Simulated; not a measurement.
The electronic bands computed for Nb chain started as a strip of triangles.

Method: DFT LDA, plane waves, PAW; channels and complex bands of a perfect chain. Run with cutoff 420 eV, 1×1×30 k-mesh, smearing width 0.05 eV.

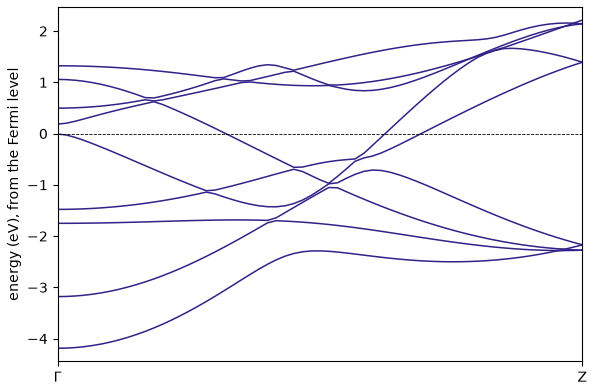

Electronic bands along the path.

**Question.** Read off the main features.

Of the bands kept, 2 cross the Fermi level on this path. An even count of 26 valence electrons could fill 13 bands, but bands overlap in energy here, so the system is a metal.

Measured cost: 41 s on 4 threads of Arm Neoverse V2, shared host (SCF, transmission, bands and DOS, LDA, Nb, 2 atoms, k-mesh 1×1×30, cutoff 420 eV).

[Hosts, paths, dates, database ids (printed as entryN), source tags and the programs' standing remarks are cut or masked in the printed files.]
